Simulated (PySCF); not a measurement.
# C4H5F3S: NMR shifts and electronic excitations in gas and solvents, part 2 of 2

PySCF 2.14.0. Atoms count from 0.

## Step 5: Excited states and response: CAM-B3LYP/def2-SVPD

Job settings and geometry (Å):

```
{"job": {"kind": "uv", "xc": "CAM-B3LYP", "basis": "def2-SVPD", "dynamic": true, "nstates": 6, "ntriplets": 0}, "charge": 0, "multiplicity": 1}
F      1.942072    -1.126899     0.611883
C      2.169518     0.014926    -0.037424
F      3.365023    -0.067623    -0.610442
F      2.207050     0.978094     0.881579
S      0.946573     0.347354    -1.328389
C     -0.485748     0.591400    -0.295550
C     -1.144484    -0.579220     0.377890
C     -1.790938     0.050672    -0.810874
H     -0.507018     1.558019     0.216128
H     -1.571548    -0.399920     1.368044
H     -0.677005    -1.558026     0.251448
H     -2.675889     0.675300    -0.667607
H     -1.771751    -0.501512    -1.754183
```

Method: TDDFT CAM-B3LYP/def2-SVPD, vertical, gas phase, core orbitals frozen in the response.

What it wrote:

```text
coarse grid: 12328 points
cycle   1  E = -852.2754579198  dE =  1.475e+00  |g| = 9.323e-01  |ddm| = 4.890e+00
cycle   2  E = -852.1994136973  dE =  7.604e-02  |g| = 1.222e+00  |ddm| = 1.952e+00
cycle   3  E = -852.4461889925  dE = -2.468e-01  |g| = 4.715e-02  |ddm| = 1.140e+00
cycle   4  E = -852.4465829980  dE = -3.940e-04  |g| = 2.780e-02  |ddm| = 1.157e-01
cycle   5  E = -852.4467405506  dE = -1.576e-04  |g| = 5.645e-03  |ddm| = 3.765e-02
cycle   6  E = -852.4467486429  dE = -8.092e-06  |g| = 1.351e-03  |ddm| = 1.456e-02
final grid: 118256 points
cycle   7  E = -852.5485917061  dE = -3.354e-05  |g| = 4.008e-03  |ddm| = 6.706e-02
cycle   8  E = -852.5485915400  dE =  1.661e-07  |g| = 4.365e-03  |ddm| = 9.450e-03
cycle   9  E = -852.5485948492  dE = -3.309e-06  |g| = 2.526e-04  |ddm| = 3.809e-03
cycle  10  E = -852.5485948573  dE = -8.129e-09  |g| = 1.947e-04  |ddm| = 6.367e-04
cycle  11  E = -852.5485948659  dE = -8.534e-09  |g| = 1.551e-05  |ddm| = 2.953e-04
cycle  12  E = -852.5485948660  dE = -9.368e-11  |g| = 7.039e-06  |ddm| = 4.830e-05
converged SCF energy = -852.5485948660

Static polarisability (au): isotropic 68.597, principal 58.656 65.435 81.700

Singlet excitations
state   eV       nm        f      main configurations
  1   5.7522    215.5   0.00044   H->L 0.82
  2   7.3506    168.7   0.03762   H->L+1 0.40, H->L+2 0.39, H->L+3 0.09
  3   7.5160    165.0   0.01364   H->L+1 0.40, H->L+2 0.39, H->L+5 0.11
  4   7.7354    160.3   0.03711   H->L+3 0.58, H->L+5 0.14, H->L+2 0.14
  5   7.9826    155.3   0.06879   H-1->L 0.75
  6   8.1793    151.6   0.00348   H->L+4 0.67, H->L 0.08
```

It took 49 s on 1 thread of Intel Xeon Platinum 8488C, shared host; peak memory 1 GiB.

Frontier orbitals and where they lie:

```
orbital      eV                      atoms
 HOMO−3  -11.82  S4 32 %, C5 23 %, C6 15 %
 HOMO−2  -10.92  C7 28 %, C6 27 %, S4 17 %
 HOMO−1  -10.39  C5 29 %, S4 18 %, C7 18 %
   HOMO   -8.87   S4 65 %, C5 10 %, C6 7 %
   LUMO    0.96    S4 56 %, C1 9 %, C5 7 %
 LUMO+1    1.38  S4 23 %, C6 14 %, H9 12 %
 LUMO+2    1.55    S4 66 %, H8 6 %, F2 5 %
```

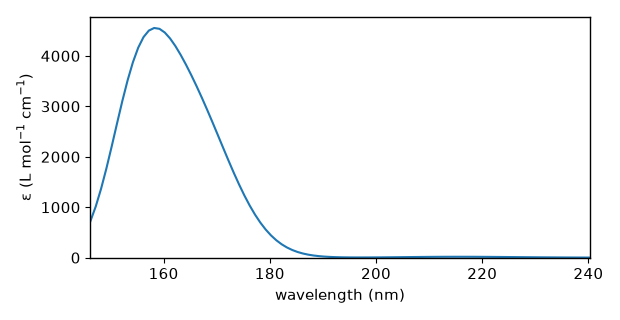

Absorption spectrum: each of the 6 states is a Gaussian band of 0.4 eV half-width at 1/e. Beyond the last state computed it falls off for lack of states.

Further results of this job:

```
           property  computed
  dipole moment (D)      2.66
polarisability (Å³)     10.17
 HOMO–LUMO gap (eV)      9.83
      −ε(HOMO) (eV)      8.87
C6 with itself (au)      2142
```

## Step 6: Ultraviolet spectrum: CAM-B3LYP/def2-SVPD in acetone

The job, as its differences from that of step 5:

```diff
@@ -1,2 +1,2 @@
-{"job": {"kind": "uv", "xc": "CAM-B3LYP", "basis": "def2-SVPD", "dynamic": true, "nstates": 6, "ntriplets": 0}, "charge": 0, "multiplicity": 1}
+{"job": {"kind": "uv", "xc": "CAM-B3LYP", "basis": "def2-SVPD", "solvent": "acetone", "nstates": 6, "ntriplets": 0}, "charge": 0, "multiplicity": 1}
 F      1.942072    -1.126899     0.611883
```

With the program's defaults for keys left out, this is: TDDFT CAM-B3LYP/def2-SVPD, vertical, IEF-PCM acetone (non-equilibrium linear response), core orbitals frozen in the response.

What it wrote:

```text
coarse grid: 12328 points
cycle   1  E = -852.2811386178  dE =  1.470e+00  |g| = 9.256e-01  |ddm| = 4.880e+00
cycle   2  E = -852.2157152406  dE =  6.542e-02  |g| = 1.193e+00  |ddm| = 1.928e+00
cycle   3  E = -852.4503867263  dE = -2.347e-01  |g| = 4.924e-02  |ddm| = 1.119e+00
cycle   4  E = -852.4507944047  dE = -4.077e-04  |g| = 2.930e-02  |ddm| = 1.113e-01
cycle   5  E = -852.4509653537  dE = -1.709e-04  |g| = 4.355e-03  |ddm| = 3.569e-02
cycle   6  E = -852.4509707990  dE = -5.445e-06  |g| = 1.074e-03  |ddm| = 1.259e-02
final grid: 118256 points
cycle   7  E = -852.5527954842  dE = -3.368e-05  |g| = 4.129e-03  |ddm| = 6.573e-02
cycle   8  E = -852.5527954095  dE =  7.471e-08  |g| = 4.453e-03  |ddm| = 9.766e-03
cycle   9  E = -852.5527988610  dE = -3.452e-06  |g| = 2.734e-04  |ddm| = 3.835e-03
cycle  10  E = -852.5527988719  dE = -1.091e-08  |g| = 1.946e-04  |ddm| = 6.291e-04
cycle  11  E = -852.5527988805  dE = -8.610e-09  |g| = 1.396e-05  |ddm| = 2.932e-04
cycle  12  E = -852.5527988806  dE = -9.254e-11  |g| = 7.206e-06  |ddm| = 4.850e-05
converged SCF energy = -852.5527988806

Static polarisability (au): isotropic 90.201, principal 79.982 87.709 102.913

Singlet excitations
state   eV       nm        f      main configurations
  1   5.7802    214.5   0.00094   H->L 0.86
  2   7.2826    170.2   0.05711   H->L+1 0.82, H->L+2 0.09
  3   7.5947    163.3   0.02309   H->L+2 0.59, H->L+5 0.21
  4   7.8081    158.8   0.05221   H->L+3 0.55, H-1->L 0.15, H->L+2 0.12
  5   7.8700    157.5   0.07129   H-1->L 0.66, H->L+3 0.17
  6   8.1879    151.4   0.01265   H->L+5 0.26, H->L+4 0.21, H->L+3 0.16
```

Wall time 39 s (1 thread of Intel Xeon Platinum 8488C, shared host); peak memory 1.1 GiB.

This run: HOMO -8.80 eV, LUMO 1.08 eV; lowest singlet 5.78 eV.

## Step 7: TDDFT and polarisability: CAM-B3LYP/def2-SVPD in chloroform

The job, as its differences from that of step 6:

```diff
@@ -1,2 +1,2 @@
-{"job": {"kind": "uv", "xc": "CAM-B3LYP", "basis": "def2-SVPD", "solvent": "acetone", "nstates": 6, "ntriplets": 0}, "charge": 0, "multiplicity": 1}
+{"job": {"kind": "uv", "xc": "CAM-B3LYP", "basis": "def2-SVPD", "solvent": "chloroform", "nstates": 6, "ntriplets": 0}, "charge": 0, "multiplicity": 1}
 F      1.942072    -1.126899     0.611883
```

Method: TDDFT CAM-B3LYP/def2-SVPD, vertical, IEF-PCM chloroform (non-equilibrium linear response), core orbitals frozen in the response.

What it wrote:

```text
coarse grid: 12328 points
cycle   1  E = -852.2797968480  dE =  1.471e+00  |g| = 9.274e-01  |ddm| = 4.883e+00
cycle   2  E = -852.2115312573  dE =  6.827e-02  |g| = 1.200e+00  |ddm| = 1.933e+00
cycle   3  E = -852.4493870294  dE = -2.379e-01  |g| = 4.842e-02  |ddm| = 1.124e+00
cycle   4  E = -852.4497836429  dE = -3.966e-04  |g| = 2.900e-02  |ddm| = 1.106e-01
cycle   5  E = -852.4499514136  dE = -1.678e-04  |g| = 4.597e-03  |ddm| = 3.586e-02
cycle   6  E = -852.4499572794  dE = -5.866e-06  |g| = 1.132e-03  |ddm| = 1.295e-02
final grid: 118256 points
cycle   7  E = -852.5517864398  dE = -3.365e-05  |g| = 4.099e-03  |ddm| = 6.606e-02
cycle   8  E = -852.5517863453  dE =  9.455e-08  |g| = 4.429e-03  |ddm| = 9.681e-03
cycle   9  E = -852.5517897587  dE = -3.413e-06  |g| = 2.690e-04  |ddm| = 3.818e-03
cycle  10  E = -852.5517897690  dE = -1.024e-08  |g| = 1.952e-04  |ddm| = 6.314e-04
cycle  11  E = -852.5517897776  dE = -8.628e-09  |g| = 1.403e-05  |ddm| = 2.924e-04
cycle  12  E = -852.5517897777  dE = -9.027e-11  |g| = 7.134e-06  |ddm| = 4.721e-05
converged SCF energy = -852.5517897777

Static polarisability (au): isotropic 83.864, principal 73.039 81.094 97.460

Singlet excitations
state   eV       nm        f      main configurations
  1   5.7665    215.0   0.00086   H->L 0.86
  2   7.2946    170.0   0.05809   H->L+1 0.79, H->L+2 0.11
  3   7.5704    163.8   0.02359   H->L+2 0.60, H->L+5 0.21, H->L+1 0.10
  4   7.7876    159.2   0.04767   H->L+3 0.61, H->L+5 0.12, H->L+2 0.12
  5   7.8872    157.2   0.08565   H-1->L 0.76
  6   8.1895    151.4   0.01145   H->L+5 0.26, H->L+4 0.24, H->L+3 0.16
```

Wall time 41 s (1 thread of Intel Xeon Platinum 8488C, shared host); peak memory 1 GiB.

Key values: HOMO -8.81 eV, LUMO 1.07 eV; lowest singlet 5.77 eV.

## Step 8: Run by run: NMR shifts

Shifts (ppm) of some atoms, chosen among heavy atoms and hydrogens apart, means over like atoms, with basis size and wall time:

```
                        run     C1    C5    C6    H8    H9     F0   S4  functions  time
   PBE0/pcSseg-1 in acetone  140.6  14.2  10.2  2.28  1.16  -53.8  129        168  24 s
PBE0/pcSseg-1 in chloroform  140.3  14.0  10.1  2.23  1.12  -54.2  130        168  21 s
```

The continuum's effect on the ground state:

```
   solvent      ε  polarisation energy (Eh)  μ (D)
chloroform   4.71                   -0.0033   2.85
   acetone  20.49                   -0.0044   2.97
```

## Step 9: Comparing the runs: electronic excitations

Excitations and ground-state properties, with basis size and wall time:

```
                              run  lowest singlet (eV)  brightest (eV)      f  gap (eV)  α (Å³)  μ (D)  functions  time
              CAM-B3LYP/def2-SVPD                 5.75            7.98  0.069      9.83   10.17   2.66        216  49 s
   CAM-B3LYP/def2-SVPD in acetone                 5.78            7.87  0.071      9.89   13.37   3.30        216  39 s
CAM-B3LYP/def2-SVPD in chloroform                 5.77            7.89  0.086      9.88   12.43   3.15        216  41 s
```

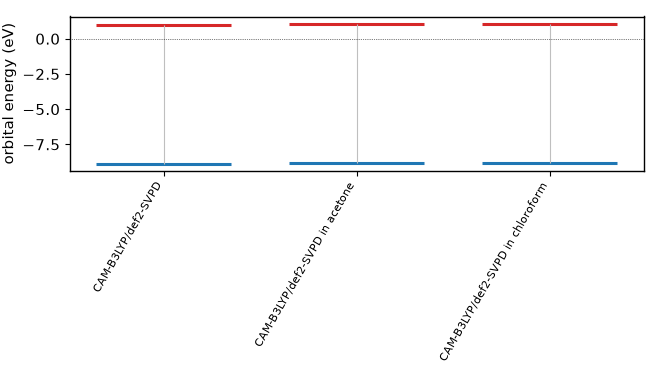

HOMO (blue) and LUMO (red) run by run.

The continuum's effect on the ground state:

```
   solvent      ε  polarisation energy (Eh)  μ (D)
chloroform   4.71                   -0.0035   3.15
   acetone  20.49                   -0.0048   3.30
```

## Step 10: Results

What follows sums up all 2 parts.

| quantity | value |
| --- | --- |
| point group | C1 |
| rotational constants (main isotopes) | 3.40, 1.17, 1.07 GHz |
| ¹³C shifts against TMS (PBE0/pcSseg-1, acetone, means over atoms taken as alike) | 140.6, 14.2, 10.2 ppm |
| ¹H shifts against TMS (PBE0/pcSseg-1, acetone, means over atoms taken as alike) | 2.28, 1.16, 0.86 ppm |
| ¹⁹F shifts against CFCl3 (PBE0/pcSseg-1, acetone, means over atoms taken as alike) | -53.8 ppm |
| ³³S shifts against CS2 (PBE0/pcSseg-1, acetone) | 129 ppm |
| lowest singlet (CAM-B3LYP/def2-SVPD) | 5.75 eV (216 nm), f = 0.000 |
| brightest single state of those computed | state 5, 7.98 eV, f = 0.069 |
| range of the shift of S4 | 129 to 130 ppm |
| range of the lowest singlet | 5.75 to 5.78 eV |

**Reading.** Over 5 steps the energy fell by 0.075 eV; of the close pairs, S4–C5 changed most, 1.808 to 1.783 Å. No frequency check was run at this level, so the end point may be a saddle. At PBE0/pcSseg-1: Shielding is most anisotropic at S4 (span 466 ppm, paramagnetic term -689 ppm). The first singlet state (HOMO→LUMO 0.82) lies at 5.75 eV and is dark; of the 6 states computed, the strongest absorption comes from state 5 at 7.98 eV. Across the 2 runs the shift of S4 moves most, between 129 (PBE0/pcSseg-1 in acetone) and 130 ppm (PBE0/pcSseg-1 in chloroform). The continuum holds electrostatics alone: no hydrogen bonds to the solvent, and the gas-phase geometry is kept. The lowest singlet runs from 5.75 eV (CAM-B3LYP/def2-SVPD) to 5.78 eV (CAM-B3LYP/def2-SVPD in acetone), while the orbital gap spans 9.83 to 9.89 eV. The lowest state need not be the same one in every run.
